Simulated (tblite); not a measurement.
## C10H20O: geometry relaxation (part 1 of 2)

C10H20O, SMILES CC(C)CC(C=O)CC(C)C, computed with GFN2-xTB geometry optimisation, gas phase (tblite 0.8.0).

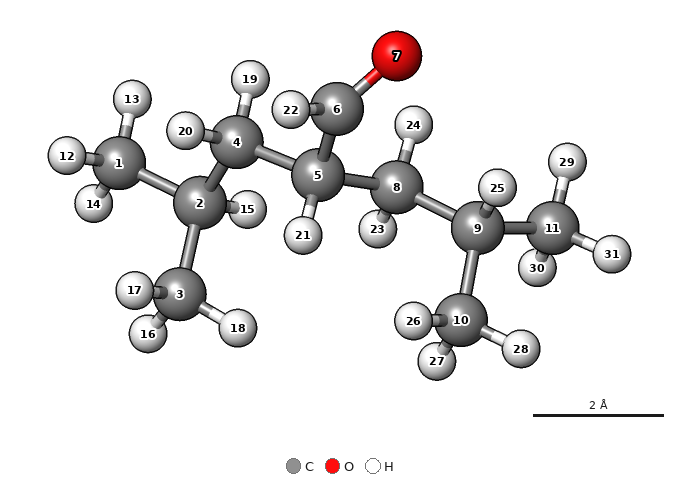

*The starting structure (ball-and-stick view, seen at a tilt; atoms are numbered from 1 in the order of the input).*

Bond lengths as drawn: C–C 1.52 to 1.55 Å, C–H 1.08 to 1.11 Å and C–O 1.23 Å.

**The input**
```
{"job": {"xc": "GFN2-xTB", "basis": "xTB", "kind": "relax"}, "charge": 0, "multiplicity": 1}
C     -3.628600     0.224300    -0.535300
C     -2.202000    -0.164400    -0.203700
C     -2.185000    -1.143200     0.990500
C     -1.362900     1.105600     0.070500
C      0.114000     0.870300     0.469000
C      0.687400     2.238200     0.796200
O      1.475100     2.868400     0.087700
C      0.923300     0.169600    -0.642000
C      2.373100    -0.210500    -0.265300
C      2.424600    -1.225000     0.879700
C      3.088700    -0.772500    -1.495100
H     -4.122000     0.737500     0.306800
H     -3.667200     0.897400    -1.391200
H     -4.232100    -0.657300    -0.781500
H     -1.794300    -0.680400    -1.066900
H     -2.862600    -1.986800     0.806700
H     -2.530200    -0.644600     1.909100
H     -1.195900    -1.553600     1.164000
H     -1.402900     1.747500    -0.803000
H     -1.842500     1.673600     0.887400
H      0.157100     0.295900     1.391000
H      0.330100     2.677900     1.748300
H      0.409500    -0.749200    -0.929500
H      0.929900     0.799300    -1.538300
H      2.910400     0.696600     0.052300
H      2.036500    -0.801600     1.814300
H      1.845900    -2.116000     0.641700
H      3.461700    -1.533900     1.067100
H      3.098100    -0.041100    -2.312400
H      2.610800    -1.683800    -1.848200
H      4.140100    -1.008700    -1.255500
```

The first line tells a small driver script what to run in tblite; the rest is the geometry in Å.

Machine: 1 CPU thread, shared host.

Command:
```bash
OMP_NUM_THREADS=1 python <driver script> task.json out
```

**Log**
```
step      E/eV     max force
  0    -970.64550    2.507
  1    -970.67132    3.233
  2    -970.72623    0.318
  3    -970.73098    0.173
  4    -970.73984    0.268
  5    -970.74335    0.233
  6    -970.74726    0.114
  7    -970.74904    0.082
  8    -970.75052    0.124
  9    -970.75160    0.108
 10    -970.75277    0.062
 11    -970.75393    0.083
 12    -970.75496    0.070
 13    -970.75562    0.047
 14    -970.75600    0.033
 15    -970.75600    0.033
 16    -970.75615    0.027
 17    -970.75650    0.033
 18    -970.75655    0.044
 19    -970.75668    0.033
 20    -970.75677    0.016
 21    -970.75682    0.017
 22    -970.75691    0.019
 23    -970.75701    0.024
 24    -970.75711    0.021
 25    -970.75718    0.017
 26    -970.75725    0.020
 27    -970.75733    0.024
 28    -970.75741    0.019
 29    -970.75747    0.013
 30    -970.75750    0.013
 31    -970.75753    0.014
 32    -970.75755    0.012
 33    -970.75757    0.008
 34    -970.75759    0.009
 35    -970.75762    0.014
 36    -970.75765    0.017
 37    -970.75769    0.016
 38    -970.75776    0.017
 39    -970.75785    0.020
 40    -970.75794    0.019
 41    -970.75803    0.017
 42    -970.75811    0.019
 43    -970.75818    0.021
 44    -970.75827    0.022
 45    -970.75835    0.018
 46    -970.75841    0.015
 47    -970.75846    0.015
 48    -970.75850    0.014
 49    -970.75855    0.014
 50    -970.75859    0.012
 51    -970.75863    0.012
 52    -970.75868    0.013
 53    -970.75873    0.017
 54    -970.75878    0.016
 55    -970.75881    0.011
 56    -970.75883    0.008
 57    -970.75885    0.008
 58    -970.75887    0.014
 59    -970.75889    0.009
 60    -970.75890    0.008
 61    -970.75892    0.009
 62    -970.75894    0.012
 63    -970.75897    0.019
 64    -970.75901    0.017
 65    -970.75905    0.013
 66    -970.75909    0.012
 67    -970.75914    0.018
 68    -970.75918    0.020
 69    -970.75922    0.017
 70    -970.75926    0.013
 71    -970.75929    0.013
 72    -970.75934    0.020
 73    -970.75939    0.024
 74    -970.75945    0.024
 75    -970.75954    0.024
 76    -970.75966    0.034
 77    -970.75980    0.039
 78    -970.75996    0.033
 79    -970.76009    0.023
 80    -970.76021    0.026
 81    -970.76033    0.032
 82    -970.76044    0.023
 83    -970.76054    0.018
 84    -970.76062    0.019
 85    -970.76069    0.017
 86    -970.76074    0.019
 87    -970.76079    0.019
 88    -970.76085    0.018
 89    -970.76092    0.021
 90    -970.76102    0.030
 91    -970.76112    0.022
 92    -970.76118    0.016
 93    -970.76124    0.015
 94    -970.76130    0.021
 95    -970.76137    0.030
 96    -970.76145    0.029
 97    -970.76156    0.022
 98    -970.76169    0.033
 99    -970.76185    0.039
100    -970.76201    0.028
101    -970.76217    0.021
102    -970.76230    0.026
103    -970.76244    0.032
104    -970.76257    0.028
105    -970.76270    0.025
106    -970.76283    0.028
107    -970.76298    0.033
108    -970.76311    0.027
109    -970.76322    0.019
110    -970.76330    0.019
111    -970.76338    0.021
112    -970.76346    0.020
113    -970.76356    0.018
114    -970.76364    0.021
115    -970.76375    0.022
116    -970.76384    0.023
117    -970.76392    0.016
118    -970.76399    0.018
119    -970.76409    0.025
120    -970.76421    0.022
121    -970.76434    0.022
122    -970.76448    0.023
123    -970.76466    0.028
124    -970.76487    0.047
125    -970.76513    0.045
126    -970.76544    0.028
127    -970.76555    0.025
128    -970.76565    0.017
129    -970.76574    0.019
130    -970.76581    0.018
131    -970.76587    0.015
132    -970.76594    0.015
133    -970.76602    0.016
134    -970.76609    0.017
135    -970.76615    0.018
136    -970.76621    0.020
137    -970.76627    0.019
138    -970.76634    0.018
139    -970.76644    0.016
140    -970.76651    0.018
141    -970.76659    0.020
142    -970.76666    0.014
143    -970.76674    0.017
144    -970.76679    0.021
145    -970.76685    0.016
146    -970.76692    0.014
147    -970.76703    0.021
148    -970.76715    0.030
149    -970.76732    0.034
150    -970.76749    0.027
151    -970.76762    0.018
152    -970.76766    0.019
153    -970.76771    0.024
154    -970.76777    0.013
155    -970.76782    0.010
156    -970.76790    0.025
157    -970.76795    0.017
158    -970.76804    0.017
159    -970.76814    0.016
160    -970.76822    0.016
161    -970.76828    0.015
162    -970.76833    0.017
163    -970.76840    0.017
164    -970.76847    0.013
165    -970.76852    0.010
166    -970.76857    0.010
167    -970.76861    0.010
168    -970.76863    0.009
169    -970.76865    0.008
170    -970.76867    0.008
171    -970.76869    0.009
172    -970.76871    0.009
173    -970.76874    0.011
174    -970.76877    0.010
175    -970.76881    0.012
176    -970.76884    0.010
177    -970.76886    0.009
178    -970.76888    0.011
179    -970.76891    0.010
180    -970.76894    0.009
181    -970.76896    0.009
182    -970.76899    0.008
183    -970.76902    0.012
184    -970.76906    0.012
185    -970.76910    0.011
186    -970.76915    0.011
187    -970.76919    0.010
188    -970.76923    0.010
189    -970.76926    0.009
190    -970.76928    0.012
191    -970.76930    0.009
192    -970.76932    0.009
193    -970.76934    0.009
194    -970.76936    0.008
195    -970.76938    0.008
196    -970.76940    0.010
197    -970.76943    0.011
198    -970.76945    0.011
199    -970.76947    0.008
200    -970.76949    0.008
201    -970.76951    0.009
202    -970.76953    0.010
203    -970.76955    0.009
204    -970.76956    0.009
205    -970.76958    0.009
206    -970.76961    0.012
207    -970.76965    0.013
208    -970.76969    0.011
209    -970.76972    0.013
210    -970.76976    0.013
211    -970.76980    0.017
212    -970.76985    0.014
213    -970.76990    0.014
214    -970.76996    0.019
215    -970.77003    0.018
216    -970.77009    0.015
217    -970.77015    0.015
218    -970.77019    0.014
219    -970.77023    0.015
220    -970.77026    0.013
221    -970.77030    0.011
222    -970.77033    0.012
223    -970.77035    0.016
224    -970.77037    0.014
225    -970.77039    0.008
226    -970.77040    0.006
227    -970.77041    0.007
228    -970.77043    0.008
229    -970.77044    0.007
230    -970.77045    0.005
231    -970.77046    0.005
232    -970.77046    0.005
233    -970.77047    0.006
234    -970.77048    0.005
235    -970.77048    0.005
236    -970.77049    0.006
237    -970.77050    0.005
238    -970.77051    0.005
239    -970.77051    0.005
240    -970.77052    0.005
241    -970.77053    0.006
242    -970.77054    0.006
243    -970.77056    0.008
244    -970.77057    0.009
245    -970.77058    0.007
246    -970.77059    0.005
247    -970.77059    0.005
248    -970.77060    0.004
```

**Trajectory as extended XYZ (Å, eV, eV/Å), 12 frames, from step=0 to step=248**
```
31
Properties=species:S:1:pos:R:3:forces:R:3 step=0 energy=-970.64550
C    -3.6286    0.2243   -0.5353   -0.7100   0.2190   0.1190
C    -2.2020   -0.1644   -0.2037    0.3180  -0.1150   0.6880
C    -2.1850   -1.1432    0.9905   -0.3730   0.1970   0.0400
C    -1.3629    1.1056    0.0705   -0.2170  -0.1130   0.5460
C     0.1140    0.8703    0.4690    0.3680   0.3790  -0.4070
C     0.6874    2.2382    0.7962    1.4550   0.9230  -1.5510
O     1.4751    2.8684    0.0877   -1.6100  -1.2620   1.4500
C     0.9233    0.1696   -0.6420   -0.0260  -0.1250   0.0350
C     2.3731   -0.2105   -0.2653   -0.0860   0.2640   0.0470
C     2.4246   -1.2250    0.8797    0.1500   0.0500   0.2350
C     3.0887   -0.7725   -1.4951    0.4640   0.1240  -0.0670
H    -4.1220    0.7375    0.3068    0.2700  -0.2190  -0.2500
H    -3.6672    0.8974   -1.3912    0.0630  -0.0240   0.0180
H    -4.2321   -0.6573   -0.7815    0.2000   0.1680   0.0790
H    -1.7943   -0.6804   -1.0669    0.1680  -0.1060  -0.2080
H    -2.8626   -1.9868    0.8067    0.1710   0.2670  -0.0470
H    -2.5302   -0.6446    1.9091    0.1670  -0.1100  -0.3450
H    -1.1959   -1.5536    1.1640    0.0580   0.0630  -0.0180
H    -1.4029    1.7475   -0.8030    0.0980   0.0320  -0.2610
H    -1.8425    1.6736    0.8874    0.0770  -0.2370  -0.1550
H     0.1571    0.2959    1.3910   -0.1140  -0.1610   0.0870
H     0.3301    2.6779    1.7483   -0.0260  -0.0790  -0.1130
H     0.4095   -0.7492   -0.9295   -0.0550  -0.0710   0.1050
H     0.9299    0.7993   -1.5383    0.1100   0.1080   0.2340
H     2.9104    0.6966    0.0523   -0.1530  -0.1320  -0.0620
H     2.0365   -0.8016    1.8143    0.1010  -0.0880  -0.2610
H     1.8459   -2.1160    0.6417    0.0000   0.0260  -0.0440
H     3.4617   -1.5339    1.0671   -0.3010   0.1080  -0.0830
H     3.0981   -0.0411   -2.3124   -0.0650  -0.1900   0.2340
H     2.6108   -1.6838   -1.8482   -0.0360   0.0220   0.0210
H     4.1401   -1.0087   -1.2555   -0.4690   0.0850  -0.0640
31
Properties=species:S:1:pos:R:3:forces:R:3 step=22 energy=-970.75691
C    -3.6150    0.2368   -0.5293    0.0030   0.0030   0.0000
C    -2.1802   -0.1685   -0.1924   -0.0010  -0.0080  -0.0020
C    -2.1780   -1.1289    0.9937    0.0030   0.0010   0.0060
C    -1.3529    1.0947    0.0800   -0.0040  -0.0070  -0.0070
C     0.1237    0.8514    0.4584   -0.0060  -0.0020   0.0070
C     0.6854    2.2135    0.7690    0.0100   0.0120  -0.0050
O     1.4519    2.8381    0.0915   -0.0070  -0.0160   0.0080
C     0.9145    0.1520   -0.6470   -0.0080   0.0000  -0.0010
C     2.3568   -0.2003   -0.2610    0.0010   0.0040   0.0010
C     2.4153   -1.2169    0.8777    0.0000  -0.0050   0.0040
C     3.0804   -0.7598   -1.4847    0.0030  -0.0020  -0.0070
H    -4.0784    0.7378    0.3181    0.0020   0.0050   0.0000
H    -3.6370    0.9116   -1.3817    0.0070   0.0080   0.0020
H    -4.2094   -0.6406   -0.7738    0.0030   0.0040   0.0000
H    -1.7642   -0.6845   -1.0629    0.0020  -0.0070  -0.0010
H    -2.8496   -1.9624    0.7995   -0.0010   0.0050   0.0020
H    -2.5163   -0.6218    1.8949    0.0000   0.0050   0.0060
H    -1.1865   -1.5353    1.1737    0.0090   0.0040   0.0000
H    -1.3780    1.7259   -0.8116   -0.0080  -0.0010  -0.0070
H    -1.8309    1.6501    0.8924    0.0100  -0.0040  -0.0040
H     0.1452    0.2634    1.3789    0.0050  -0.0030   0.0140
H     0.2838    2.6461    1.7099   -0.0160  -0.0030   0.0040
H     0.4024   -0.7672   -0.9344   -0.0080  -0.0070  -0.0040
H     0.9382    0.8140   -1.5148    0.0080  -0.0020  -0.0100
H     2.8690    0.7128    0.0549    0.0050   0.0110   0.0040
H     2.0294   -0.8042    1.8065   -0.0110   0.0080   0.0000
H     1.8396   -2.1056    0.6256   -0.0080  -0.0060  -0.0060
H     3.4449   -1.5191    1.0545    0.0080  -0.0020  -0.0010
H     3.0779   -0.0371   -2.2967   -0.0050   0.0110  -0.0040
H     2.5923   -1.6689   -1.8307   -0.0040  -0.0080  -0.0060
H     4.1136   -0.9977   -1.2437    0.0070   0.0040   0.0070
31
Properties=species:S:1:pos:R:3:forces:R:3 step=45 energy=-970.75835
C    -3.6139    0.2373   -0.5263   -0.0050  -0.0020  -0.0010
C    -2.1827   -0.1757   -0.1844    0.0010   0.0050  -0.0040
C    -2.1813   -1.1189    1.0152    0.0010   0.0000   0.0050
C    -1.3510    1.0884    0.0663    0.0080   0.0010   0.0020
C     0.1227    0.8482    0.4518    0.0070  -0.0090  -0.0060
C     0.6786    2.2090    0.7762   -0.0060  -0.0110  -0.0020
O     1.4902    2.8183    0.1394    0.0080   0.0110   0.0030
C     0.9178    0.1515   -0.6527    0.0060  -0.0030  -0.0040
C     2.3595   -0.1998   -0.2632    0.0010   0.0010   0.0000
C     2.4094   -1.2273    0.8665    0.0020   0.0030  -0.0080
C     3.0921   -0.7466   -1.4879   -0.0060  -0.0020   0.0040
H    -4.0789    0.7388    0.3200    0.0050   0.0000   0.0010
H    -3.6259    0.9163   -1.3759   -0.0020  -0.0040   0.0000
H    -4.2123   -0.6352   -0.7774   -0.0040  -0.0030   0.0000
H    -1.7704   -0.7077   -1.0471    0.0010  -0.0010  -0.0050
H    -2.8608   -1.9490    0.8363   -0.0070  -0.0030   0.0020
H    -2.5082   -0.5987    1.9130   -0.0080   0.0160   0.0020
H    -1.1918   -1.5309    1.1935    0.0110  -0.0010  -0.0030
H    -1.3718    1.7033   -0.8371   -0.0090  -0.0040   0.0060
H    -1.8270    1.6609    0.8677   -0.0100  -0.0070  -0.0050
H     0.1436    0.2582    1.3718   -0.0080   0.0000   0.0000
H     0.2225    2.6542    1.6867    0.0110   0.0030  -0.0040
H     0.4074   -0.7686   -0.9424   -0.0070   0.0060   0.0030
H     0.9431    0.8122   -1.5218    0.0040   0.0070   0.0070
H     2.8671    0.7123    0.0631    0.0030  -0.0010   0.0070
H     2.0103   -0.8238    1.7944    0.0020  -0.0070  -0.0110
H     1.8378   -2.1141    0.5966    0.0070   0.0010   0.0120
H     3.4380   -1.5287    1.0524   -0.0060  -0.0010  -0.0010
H     3.0831   -0.0200   -2.2969    0.0030  -0.0020   0.0090
H     2.6134   -1.6594   -1.8382    0.0030   0.0000  -0.0090
H     4.1274   -0.9750   -1.2448   -0.0070   0.0060   0.0000
31
Properties=species:S:1:pos:R:3:forces:R:3 step=67 energy=-970.75914
C    -3.6181    0.2271   -0.5270    0.0060  -0.0010   0.0000
C    -2.1860   -0.1808   -0.1809   -0.0020  -0.0110   0.0060
C    -2.1860   -1.1022    1.0360   -0.0050  -0.0020   0.0020
C    -1.3521    1.0849    0.0546   -0.0060  -0.0060  -0.0060
C     0.1209    0.8464    0.4435   -0.0010   0.0100   0.0030
C     0.6802    2.2029    0.7795    0.0080   0.0160   0.0010
O     1.5212    2.8009    0.1701   -0.0120  -0.0060   0.0010
C     0.9231    0.1564   -0.6596   -0.0010   0.0020   0.0000
C     2.3604   -0.2026   -0.2612    0.0040   0.0010  -0.0040
C     2.4047   -1.2430    0.8564   -0.0030  -0.0030  -0.0060
C     3.1017   -0.7318   -1.4880    0.0000  -0.0020  -0.0030
H    -4.0809    0.7401    0.3136    0.0020   0.0010  -0.0040
H    -3.6329    0.8938   -1.3861    0.0050   0.0020  -0.0010
H    -4.2175   -0.6486   -0.7652    0.0060  -0.0010   0.0070
H    -1.7746   -0.7274   -1.0352    0.0010   0.0050   0.0040
H    -2.8755   -1.9284    0.8775    0.0040   0.0000   0.0050
H    -2.5034   -0.5589    1.9241    0.0020  -0.0060  -0.0020
H    -1.1989   -1.5205    1.2162   -0.0110   0.0040  -0.0010
H    -1.3735    1.6901   -0.8548    0.0010   0.0040  -0.0050
H    -1.8305    1.6650    0.8492    0.0080  -0.0010  -0.0010
H     0.1390    0.2527    1.3615   -0.0040   0.0020  -0.0010
H     0.2015    2.6568    1.6735    0.0000  -0.0010   0.0050
H     0.4100   -0.7567   -0.9652   -0.0010  -0.0070   0.0050
H     0.9606    0.8272   -1.5204   -0.0010   0.0050  -0.0030
H     2.8658    0.7047    0.0811    0.0030   0.0020   0.0010
H     1.9955   -0.8532    1.7855    0.0030   0.0040  -0.0050
H     1.8405   -2.1300    0.5735   -0.0020  -0.0080  -0.0040
H     3.4335   -1.5406    1.0468   -0.0050  -0.0030   0.0030
H     3.0960    0.0066   -2.2861    0.0070   0.0000   0.0020
H     2.6272   -1.6400   -1.8556    0.0000  -0.0030  -0.0030
H     4.1360   -0.9614   -1.2426   -0.0040   0.0030   0.0050
```

The GFN2-xTB geometry optimisation behind this (31 atoms in its input) needed 1.5 s of wall time on one thread of AMD EPYC 9R45. The machine was shared, so the time is rough.
